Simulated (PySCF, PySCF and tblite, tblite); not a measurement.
# ethylenediamine (C₂H₈N₂): a path driven as pyramidal inversion, and NMR exchange

Aim: the barrier and rate of pyramidal inversion in ethylenediamine (C₂H₈N₂) (`NCCN`), and what it does to NMR lines.

Computed with tblite 0.8.0 (tight binding) and PySCF 2.14.0 (DFT, with response routines of our own); each step states its level. Atoms count from 0 throughout.

## (1) The molecule as given

12 atoms, charge 0, multiplicity 1; geometry from: force field or distance geometry start.

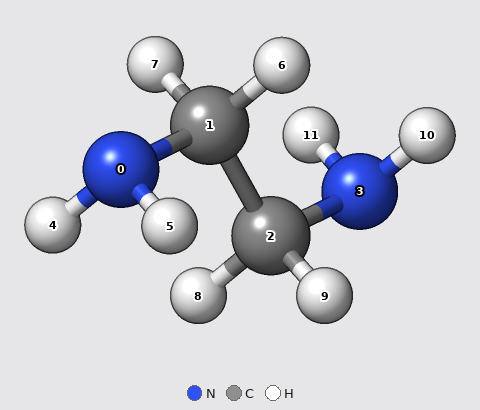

The starting geometry (nitrogen blue, carbon grey, hydrogen white), atoms numbered.

## (2) GFN2-xTB relaxation, start minimum

Job settings and geometry (Å):

```
{"job": {"xc": "GFN2-xTB", "basis": "xTB", "kind": "relax"}, "charge": 0, "multiplicity": 1}
N      1.852200     0.078200     0.306800
C      0.425800     0.457400     0.321700
C     -0.422400    -0.456900    -0.563000
N     -1.845300    -0.074000    -0.551100
H      1.944600    -0.891700     0.609800
H      2.185200     0.118200    -0.653400
H      0.338900     1.499100     0.004600
H      0.079500     0.407500     1.370500
H     -0.334100    -1.499600    -0.242100
H     -0.078500    -0.404400    -1.596700
H     -1.949700     0.887800    -0.838900
H     -2.194900    -0.122400     0.417600
```

Launch:

```bash
OMP_NUM_THREADS=1 python ens_run.py task.json out
```

The driver reads the study from task.json and runs its stages one after another.

Log:

```text
step      E/eV     max force
  0    -385.62743    0.984
  1    -385.65389    0.305
  2    -385.65855    0.197
  3    -385.66194    0.143
  4    -385.66502    0.134
  5    -385.66688    0.109
  6    -385.66818    0.088
  7    -385.66928    0.086
  8    -385.67013    0.079
  9    -385.67082    0.070
 10    -385.67152    0.080
 11    -385.67220    0.070
 12    -385.67262    0.044
 13    -385.67275    0.021
 14    -385.67279    0.012
 15    -385.67280    0.007
 16    -385.67280    0.005
 17    -385.67280    0.003
```

Gain 0.045 eV; displacement 0.03 Å root mean square.

## (3) Relaxed scan, inversion

Job settings and geometry (Å):

```
{"job": {"xc": "GFN2-xTB", "basis": "xTB", "coordinate": [["t", [5, 1, 4, 0], 0.3333333333333333], ["t", [1, 4, 5, 0], 0.3333333333333333], ["t", [4, 5, 1, 0], 0.3333333333333333]], "kind": "drive"}, "charge": 0, "multiplicity": 1}
N      1.858025     0.081454     0.309084
C      0.452827     0.442579     0.324580
C     -0.452144    -0.441310    -0.560328
N     -1.857702    -0.081878    -0.545589
H      1.975251    -0.875230     0.627450
H      2.220223     0.133861    -0.637724
H      0.374904     1.484449    -0.003936
H      0.108060     0.389329     1.362733
H     -0.373312    -1.483116    -0.231840
H     -0.107042    -0.387567    -1.598379
H     -1.976013     0.875862    -0.860322
H     -2.221879    -0.139119     0.400118
```

Log:

```text
point  coordinate     E/eV
  0     28.100     -385.63120
  1     19.300     -385.54007
  2     10.000     -385.45039
  3      0.300     -385.39844
  4     -9.300     -385.39921
  5    -18.800     -385.44401
  6    -27.600     -385.49985
  7    -35.500     -385.51572
```

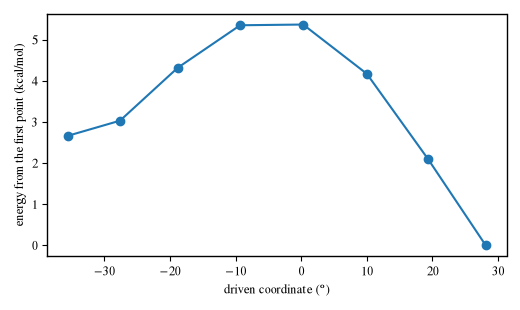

Energy along the scan.

## (4) Nudged elastic band, leg 1

Changed since step 3:

```diff
@@ -1,2 +1,2 @@
-{"job": {"xc": "GFN2-xTB", "basis": "xTB", "coordinate": [["t", [5, 1, 4, 0], 0.3333333333333333], ["t", [1, 4, 5, 0], 0.3333333333333333], ["t", [4, 5, 1, 0], 0.3333333333333333]], "kind": "drive"}, "charge": 0, "multiplicity": 1}
+{"job": {"xc": "GFN2-xTB", "basis": "xTB", "kind": "neb"}, "charge": 0, "multiplicity": 1}
 N      1.858025     0.081454     0.309084
```

Log:

```text
image   E - E0 / eV
  0       0.0000
  1       0.0040
  2       0.0965
  3       0.1535
  4       0.1184
  5       0.0744
  6       0.0577
```

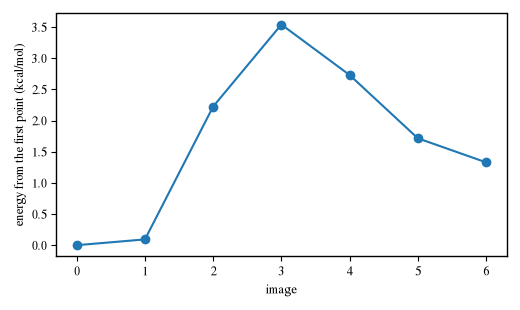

Energy along the band.

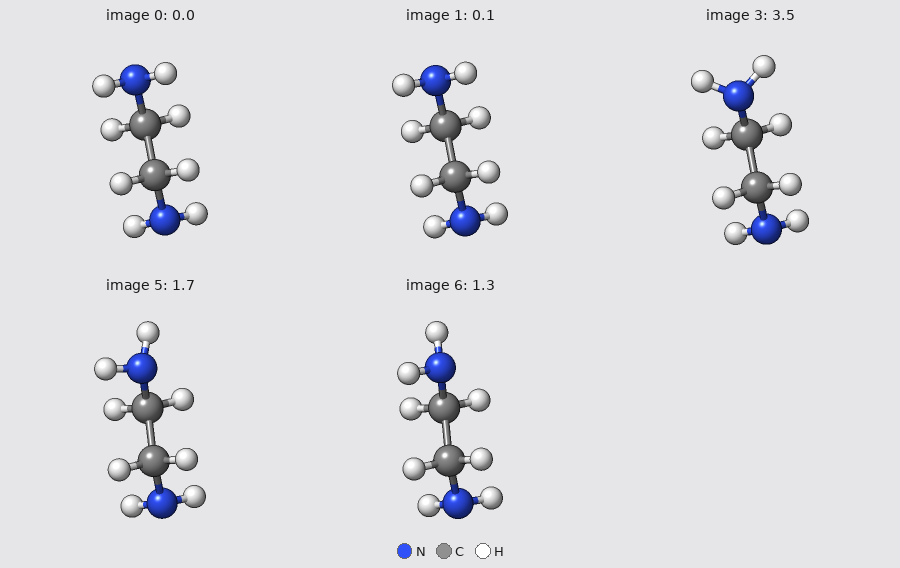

Images along the band, with energies in kcal/mol.

## (5) Saddle search, leg 1

Job settings and geometry (Å):

```
{"job": {"xc": "GFN2-xTB", "basis": "xTB", "kind": "saddle"}, "charge": 0, "multiplicity": 1}
N      1.801064    -0.225103     0.151115
C      0.462951     0.322062     0.341782
C     -0.551812    -0.486758    -0.492125
N     -1.922382    -0.023353    -0.389404
H      2.178931    -0.612926     1.004407
H      2.448503     0.464336    -0.204452
H      0.418203     1.370896     0.023609
H      0.158307     0.286664     1.396297
H     -0.519380    -1.530928    -0.174188
H     -0.255180    -0.445900    -1.542229
H     -1.986608     0.943895    -0.691330
H     -2.232597    -0.062885     0.576518
```

Log:

```text
step      E/eV     max force
  0    -385.51926   0.0397
  1    -385.51869   0.0658
  2    -385.51876   0.0051
  3    -385.51876   0.0022
lowest wavenumbers (cm-1): -271.0 101.6 272.6 306.3 457.9 785.9
```

Point group Cs; 1 imaginary mode, 271i cm⁻¹, carried by H4, H5. It was not shown to link both ends.

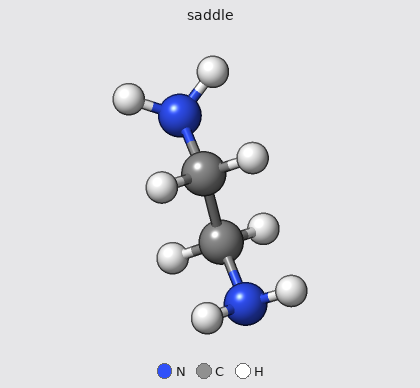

The saddle point.

## (6) Saddle search, leg 1

Job settings and geometry (Å):

```
{"job": {"xc": "GFN2-xTB", "basis": "xTB", "kind": "saddle"}, "charge": 0, "multiplicity": 1}
N      1.810536    -0.063790     0.299510
C      0.454971     0.380003     0.387164
C     -0.522630    -0.464322    -0.469289
N     -1.911752    -0.049781    -0.409967
H      2.162285    -0.747575     0.933391
H      2.420791     0.296804    -0.401406
H      0.394465     1.425646     0.059616
H      0.129513     0.337583     1.434342
H     -0.470966    -1.505774    -0.143209
H     -0.206801    -0.423090    -1.514387
H     -2.006892     0.911895    -0.720050
H     -2.253519    -0.097599     0.544284
```

Log:

```text
step      E/eV     max force
  0    -385.39844   0.2814
  1    -385.39259   0.0901
  2    -385.39270   0.0365
  3    -385.39271   0.0022
  4    -385.23921   2.2652
  5    -385.38955   0.7507
  6    -385.38922   0.2027
  7    -385.39083   0.0523
  8    -385.39103   0.1053
  9    -385.39134   0.1365
 10    -385.39109   0.0318
 11    -385.39144   0.0285
 12    -385.39193   0.0359
 13    -385.39225   0.0590
 14    -385.39247   0.0144
 15    -385.39263   0.0507
 16    -385.39258   0.0099
 17    -385.39266   0.0223
 18    -385.39269   0.0325
 19    -385.39272   0.0054
 20    -385.39273   0.0123
 21    -385.39273   0.0010
lowest wavenumbers (cm-1): -756.9 55.4 103.0 271.8 303.3 461.5
```

Point group C1; 1 imaginary mode, 757i cm⁻¹, carried by H4, H5, N0. It was not shown to link both ends.

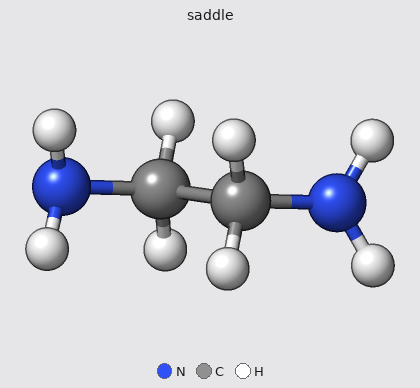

The saddle point.

## (7) DFT refinement, start: B3LYP-D3(BJ)/def2-SVP

Job settings and geometry (Å):

```
{"job": {"xc": "B3LYP", "basis": "def2-SVP", "kind": "refine"}, "charge": 0, "multiplicity": 1}
N      1.858025     0.081454     0.309084
C      0.452827     0.442579     0.324580
C     -0.452144    -0.441310    -0.560328
N     -1.857702    -0.081878    -0.545589
H      1.975251    -0.875230     0.627450
H      2.220223     0.133861    -0.637724
H      0.374904     1.484449    -0.003936
H      0.108060     0.389329     1.362733
H     -0.373312    -1.483116    -0.231840
H     -0.107042    -0.387567    -1.598379
H     -1.976013     0.875862    -0.860322
H     -2.221879    -0.139119     0.400118
```

Log:

```text
step      E/eV     max force
  0     -5180.73931   0.7456
  1     -5180.76691   0.1812
  2     -5180.76755   0.0064
```

Run time: 11 s. Hardware: 1 thread of AMD EPYC 7B13, shared host; peak memory 0.51 GiB.

The energy fell by 0.028 eV, and the atoms moved 0.02 Å (root mean square).

DFT refinement, saddle of leg 1: B3LYP-D3(BJ)/def2-SVP:

Job settings and geometry (Å):

```
{"job": {"xc": "B3LYP", "basis": "def2-SVP", "kind": "refine"}, "charge": 0, "multiplicity": 1}
N      1.800594    -0.236873     0.160198
C      0.463123     0.316379     0.344956
C     -0.552416    -0.484345    -0.495734
N     -1.922816    -0.020577    -0.391535
H      2.194081    -0.571532     1.029145
H      2.438137     0.440768    -0.235054
H      0.421697     1.368379     0.035047
H      0.157120     0.272934     1.397973
H     -0.521483    -1.530229    -0.183536
H     -0.255352    -0.437871    -1.545441
H     -1.988041     0.947731    -0.689660
H     -2.234644    -0.064764     0.573641
```

Log:

```text
step      E/eV     max force
  0     -5180.64186   0.8685
  1     -5180.67050   0.2281
  2     -5180.67158   0.0164
  3     -5180.67108   0.0602
  4     -5180.67148   0.0326
  5     -5180.67160   0.0046
```

Run time: 21 s. Hardware: 1 thread of AMD EPYC 7B13, shared host; peak memory 0.5 GiB.

The energy fell by 0.030 eV, and the atoms moved 0.02 Å (root mean square).

**DFT refinement, end: B3LYP-D3(BJ)/def2-SVP**

Job settings and geometry (Å):

```
{"job": {"xc": "B3LYP", "basis": "def2-SVP", "kind": "refine"}, "charge": 0, "multiplicity": 1}
N      1.827498    -0.087623    -0.047047
C      0.475141     0.390600     0.180872
C     -0.530046    -0.514863    -0.547478
N     -1.907148    -0.064582    -0.487708
H      1.929907    -1.031429     0.311701
H      2.499758     0.500989     0.432751
H      0.410979     1.404818    -0.228496
H      0.200678     0.442035     1.251565
H     -0.489745    -1.519432    -0.115694
H     -0.238677    -0.586478    -1.597410
H     -1.994231     0.849781    -0.919323
H     -2.205247     0.024139     0.478836
```

Log:

```text
step      E/eV     max force
  0     -5180.71354   0.7511
  1     -5180.74094   0.1247
  2     -5180.74180   0.0380
  3     -5180.74194   0.0723
  4     -5180.74205   0.0086
```

It took 18 s on 1 thread of AMD EPYC 7B13, shared host; peak memory 0.5 GiB.

Relaxing gained 0.029 eV and moved the atoms by 0.05 Å on average (rms).

## (8) Shieldings, start: PBE0/pcSseg-1

Job settings and geometry (Å):

```
{"job": {"kind": "nmr", "xc": "PBE0", "basis": "pcSseg-1", "pop": false}, "charge": 0, "multiplicity": 1}
N      1.871474     0.082412     0.313093
C      0.458864     0.435315     0.319932
C     -0.458537    -0.434929    -0.556230
N     -1.871341    -0.082857    -0.548356
H      1.994536    -0.883906     0.619377
H      2.240057     0.123109    -0.638354
H      0.357435     1.489926     0.002339
H      0.091806     0.400170     1.362759
H     -0.356349    -1.489688    -0.239207
H     -0.092083    -0.399072    -1.599190
H     -1.995119     0.883762    -0.853474
H     -2.239543    -0.124929     0.403159
```

Log:

```text
coarse grid: 9256 points
cycle   1  E = -190.2079495985  dE =  2.139e-01  |g| = 4.259e-01  |ddm| = 2.794e+00
cycle   2  E = -190.1976466854  dE =  1.030e-02  |g| = 4.971e-01  |ddm| = 8.812e-01
cycle   3  E = -190.2503118086  dE = -5.267e-02  |g| = 3.995e-02  |ddm| = 4.464e-01
cycle   4  E = -190.2505736030  dE = -2.618e-04  |g| = 1.500e-02  |ddm| = 3.228e-02
cycle   5  E = -190.2506204136  dE = -4.681e-05  |g| = 4.670e-03  |ddm| = 1.465e-02
cycle   6  E = -190.2506255080  dE = -5.094e-06  |g| = 2.572e-04  |ddm| = 3.740e-03
final grid: 87376 points
cycle   7  E = -190.2691239640  dE = -2.355e-05  |g| = 8.103e-03  |ddm| = 1.987e-02
cycle   8  E = -190.2691185451  dE =  5.419e-06  |g| = 9.597e-03  |ddm| = 1.483e-02
cycle   9  E = -190.2691394630  dE = -2.092e-05  |g| = 3.344e-04  |ddm| = 7.721e-03
cycle  10  E = -190.2691394792  dE = -1.625e-08  |g| = 1.924e-04  |ddm| = 3.144e-04
cycle  11  E = -190.2691394871  dE = -7.861e-09  |g| = 2.238e-05  |ddm| = 1.570e-04
cycle  12  E = -190.2691394872  dE = -1.122e-10  |g| = 1.354e-06  |ddm| = 2.410e-05
converged SCF energy = -190.2691394872

GIAO shielding tensors (ppm)
atom      isotropic    diamagn.    paramagn.     s11        s22        s33       span
  0 N      230.245     315.285     -85.040    201.579    239.400    249.757     48.178
  1 C      129.798     246.435    -116.636     98.276    128.961    162.159     63.883
  2 C      129.799     246.515    -116.716     98.276    128.961    162.160     63.884
  3 N      230.246     315.605     -85.359    201.577    239.403    249.758     48.181
  4 H       31.087      31.507      -0.420     24.715     28.491     40.055     15.340
  5 H       31.086      31.349      -0.263     24.715     28.489     40.055     15.340
  6 H       29.018      30.891      -1.873     24.848     29.519     32.687      7.839
  7 H       29.019      30.979      -1.960     24.847     29.521     32.688      7.841
  8 H       29.019      30.847      -1.828     24.848     29.522     32.688      7.840
  9 H       29.018      30.760      -1.742     24.848     29.519     32.687      7.839
 10 H       31.087      31.461      -0.375     24.715     28.490     40.055     15.341
 11 H       31.086      31.619      -0.532     24.715     28.489     40.055     15.340
```

It took 4.8 s on 1 thread of AMD EPYC 7B13, shared host; peak memory 0.52 GiB.

In short: HOMO -6.37 eV, LUMO 1.41 eV; dipole 0.00 D.

## (9) Shieldings, saddle of leg 1: PBE0/pcSseg-1

Job settings and geometry (Å):

```
{"job": {"kind": "nmr", "xc": "PBE0", "basis": "pcSseg-1", "pop": false}, "charge": 0, "multiplicity": 1}
N      1.821398    -0.240325     0.160663
C      0.468761     0.293182     0.326795
C     -0.566491    -0.485567    -0.499325
N     -1.939776    -0.014500    -0.389357
H      2.214263    -0.552494     1.045082
H      2.459050     0.459254    -0.211029
H      0.418595     1.358689     0.029654
H      0.155016     0.267881     1.388494
H     -0.522782    -1.547716    -0.201985
H     -0.258219    -0.459589    -1.558888
H     -2.002432     0.964203    -0.674101
H     -2.247383    -0.043019     0.583998
```

Log:

```text
coarse grid: 9256 points
cycle   1  E = -190.2027678542  dE =  2.143e-01  |g| = 4.340e-01  |ddm| = 2.809e+00
cycle   2  E = -190.1902226799  dE =  1.255e-02  |g| = 5.125e-01  |ddm| = 8.761e-01
cycle   3  E = -190.2468210209  dE = -5.660e-02  |g| = 3.782e-02  |ddm| = 4.646e-01
cycle   4  E = -190.2470579653  dE = -2.369e-04  |g| = 1.369e-02  |ddm| = 3.207e-02
cycle   5  E = -190.2470951855  dE = -3.722e-05  |g| = 4.728e-03  |ddm| = 1.354e-02
cycle   6  E = -190.2471003966  dE = -5.211e-06  |g| = 3.880e-04  |ddm| = 3.835e-03
final grid: 87376 points
cycle   7  E = -190.2658212237  dE = -2.316e-05  |g| = 8.369e-03  |ddm| = 2.147e-02
cycle   8  E = -190.2658147738  dE =  6.450e-06  |g| = 1.006e-02  |ddm| = 1.501e-02
cycle   9  E = -190.2658377273  dE = -2.295e-05  |g| = 3.627e-04  |ddm| = 7.986e-03
cycle  10  E = -190.2658377479  dE = -2.059e-08  |g| = 1.938e-04  |ddm| = 3.728e-04
cycle  11  E = -190.2658377558  dE = -7.910e-09  |g| = 2.571e-05  |ddm| = 1.643e-04
cycle  12  E = -190.2658377559  dE = -1.531e-10  |g| = 2.518e-06  |ddm| = 3.080e-05
converged SCF energy = -190.2658377559

GIAO shielding tensors (ppm)
atom      isotropic    diamagn.    paramagn.     s11        s22        s33       span
  0 N      241.252     311.609     -70.357    202.894    244.883    275.978     73.083
  1 C      131.885     246.232    -114.348     96.866    132.321    166.467     69.601
  2 C      132.649     244.373    -111.724    100.993    131.523    165.431     64.438
  3 N      231.522     315.437     -83.915    200.873    243.717    249.976     49.102
  4 H       30.725      30.160       0.565     23.423     28.032     40.719     17.296
  5 H       30.720      30.156       0.565     23.418     28.029     40.714     17.296
  6 H       28.979      31.485      -2.506     24.299     30.300     32.338      8.038
  7 H       28.974      31.481      -2.507     24.294     30.292     32.335      8.041
  8 H       28.736      29.579      -0.843     24.504     29.104     32.600      8.095
  9 H       28.738      29.580      -0.843     24.508     29.105     32.600      8.092
 10 H       31.247      31.412      -0.166     24.911     28.632     40.196     15.285
 11 H       31.247      31.413      -0.166     24.912     28.632     40.196     15.284
```

Run time: 4.6 s. Hardware: 1 thread of AMD EPYC 7B13, shared host; peak memory 0.52 GiB.

This run: HOMO -6.41 eV, LUMO 1.35 eV; dipole 2.79 D.

## (10) Shieldings, end: PBE0/pcSseg-1

Job settings and geometry (Å):

```
{"job": {"kind": "nmr", "xc": "PBE0", "basis": "pcSseg-1", "pop": false}, "charge": 0, "multiplicity": 1}
N      1.838670    -0.122449    -0.029832
C      0.484584     0.380240     0.159246
C     -0.536875    -0.499867    -0.569477
N     -1.923771    -0.068465    -0.474792
H      1.946161    -1.027843     0.430141
H      2.520655     0.498279     0.404529
H      0.430302     1.400386    -0.262571
H      0.166868     0.472203     1.224402
H     -0.464467    -1.531631    -0.177087
H     -0.246200    -0.561836    -1.631491
H     -2.028141     0.869685    -0.863806
H     -2.208917    -0.000744     0.503307
```

Log:

```text
coarse grid: 9256 points
cycle   1  E = -190.2058799874  dE =  2.203e-01  |g| = 4.311e-01  |ddm| = 2.806e+00
cycle   2  E = -190.1935078950  dE =  1.237e-02  |g| = 5.095e-01  |ddm| = 8.188e-01
cycle   3  E = -190.2492834553  dE = -5.578e-02  |g| = 3.769e-02  |ddm| = 4.287e-01
cycle   4  E = -190.2495188272  dE = -2.354e-04  |g| = 1.336e-02  |ddm| = 2.975e-02
cycle   5  E = -190.2495540649  dE = -3.524e-05  |g| = 4.710e-03  |ddm| = 1.294e-02
cycle   6  E = -190.2495592342  dE = -5.169e-06  |g| = 3.882e-04  |ddm| = 3.751e-03
final grid: 87376 points
cycle   7  E = -190.2682081596  dE = -2.315e-05  |g| = 8.295e-03  |ddm| = 2.013e-02
cycle   8  E = -190.2682018062  dE =  6.353e-06  |g| = 9.973e-03  |ddm| = 1.464e-02
cycle   9  E = -190.2682244644  dE = -2.266e-05  |g| = 3.594e-04  |ddm| = 7.713e-03
cycle  10  E = -190.2682244847  dE = -2.032e-08  |g| = 1.921e-04  |ddm| = 3.501e-04
cycle  11  E = -190.2682244924  dE = -7.680e-09  |g| = 2.570e-05  |ddm| = 1.493e-04
cycle  12  E = -190.2682244925  dE = -1.492e-10  |g| = 3.212e-06  |ddm| = 2.855e-05
converged SCF energy = -190.2682244925

GIAO shielding tensors (ppm)
atom      isotropic    diamagn.    paramagn.     s11        s22        s33       span
  0 N      231.869     312.741     -80.873    194.985    245.676    254.944     59.959
  1 C      129.572     247.057    -117.485    105.076    124.364    159.275     54.199
  2 C      135.051     244.297    -109.247    106.487    136.044    162.621     56.135
  3 N      230.886     315.221     -84.334    201.025    241.842    249.791     48.766
  4 H       31.365      31.037       0.327     24.532     29.655     39.907     15.375
  5 H       30.748      29.855       0.894     23.520     27.787     40.938     17.418
  6 H       28.958      31.103      -2.145     25.538     29.133     32.204      6.667
  7 H       28.663      31.718      -3.056     24.114     29.041     32.834      8.720
  8 H       28.905      30.082      -1.177     24.171     29.573     32.972      8.801
  9 H       28.536      29.285      -0.749     24.311     28.639     32.658      8.347
 10 H       31.152      31.191      -0.039     24.710     28.474     40.271     15.561
 11 H       31.078      31.557      -0.479     24.692     28.554     39.988     15.296
```

Wall time 4.6 s (1 thread of AMD EPYC 7B13, shared host); peak memory 0.53 GiB.

In short: HOMO -6.67 eV, LUMO 1.42 eV; dipole 2.37 D.

(Part 1 of 2 ends here.)
